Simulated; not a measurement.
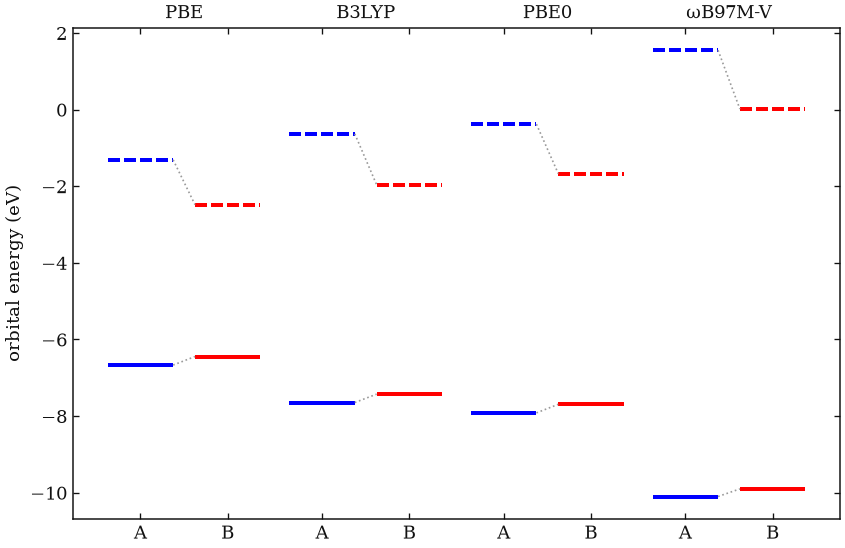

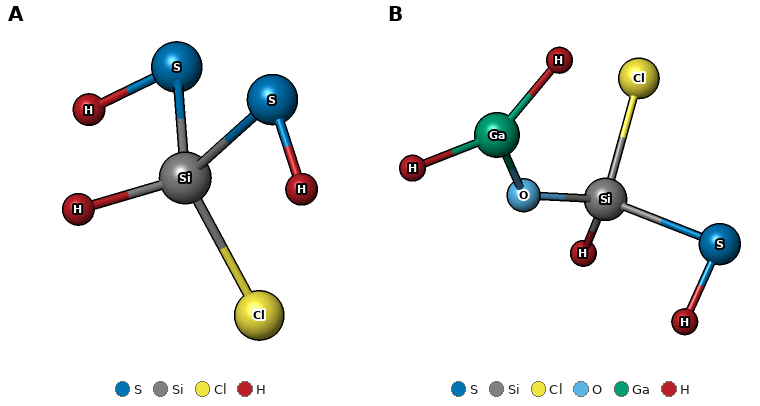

One change: A, SiH₃S₂Cl (SMILES S[SiH](S)Cl), becomes B, GaSiH₄SOCl (SMILES S[Si@H](Cl)[O][GaH2]). SH on Si is replaced by GaH₂O (bound through O). HOMO (solid) and LUMO (dashed) computed in def2-TZVPP at PBE0-D4/def2-TZVP geometries, both minima by their frequencies, gas phase. Empty levels above zero depend strongly on the basis.

Question: What does the change do to HOMO and LUMO?

Answer: PBE: the HOMO rises by 0.22 eV, the LUMO falls by 1.17 eV, and the separation goes from 5.36 to 3.96 eV. B3LYP: the HOMO rises by 0.22 eV, the LUMO falls by 1.33 eV, and the separation goes from 7.01 to 5.47 eV. PBE0: the HOMO rises by 0.22 eV, the LUMO falls by 1.29 eV, and the separation goes from 7.54 to 6.02 eV. ωB97M-V: the HOMO rises by 0.20 eV, the LUMO falls by 1.53 eV, and the separation goes from 11.65 to 9.92 eV.

Question: Do the functionals agree on the effect?

Answer: They agree on the direction for both levels; the HOMO shift lies between 0.20 and 0.22 eV and the LUMO shift between −1.53 and −1.17 eV, while the separations themselves differ by up to 6.3 eV between functionals.

Note: one conformer of each flexible molecule.
